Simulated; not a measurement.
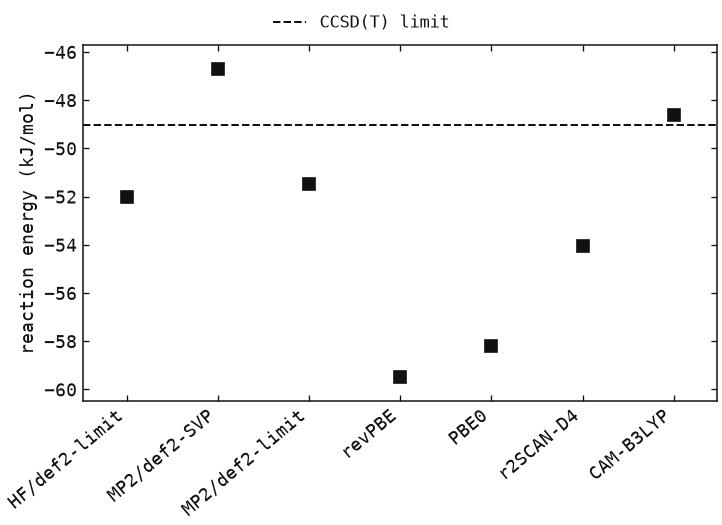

Electronic reaction energy of CH₇BFGeN (C[N]([GeH3])BF) + GeH₄S ([SH][GeH3]) → Ge₂H₆S ([GeH3][S][GeH3]) + CH₅BFN (CNBF) (SMILES in brackets) at several levels (functionals in def2-TZVPP unless a basis is named), isolated molecules at PBE0-D4 triple-zeta geometries, minima by their frequencies, no zero-point or thermal terms. The line is frozen-core CCSD(T) at the basis limit (MP2 extrapolated from triple and quadruple zeta, plus CCSD(T) less MP2 in a smaller set). No dispersion term is added to revPBE, PBE0 and CAM-B3LYP. The distance of MP2/def2-SVP to the limit includes basis error. The limit lies 4.8 kJ/mol from CCSD(T)/def2-TZVPP, so the line itself is uncertain by a part of that.

What do zero-point energy and temperature add?

Answer. Zero-point change 8.9 kJ/mol; at 298.15 K and 1 bar the CCSD(T) limit plus thermal terms gives an enthalpy of reaction of −40.1 and a free energy of −40.6 kJ/mol (harmonic PBE0-D4 modes, ideal gas).

Which level comes closest to the line (CCSD(T) limit), and which misses most?

Answer. Closest CAM-B3LYP (−48.6 kJ/mol), against −49.1 kJ/mol; farthest revPBE (−59.5 kJ/mol).

Known limits of this run: no scalar relativity up to krypton; outer-core shells are correlated without core-valence functions, which makes the correlated values less sure; one conformer of each flexible molecule.
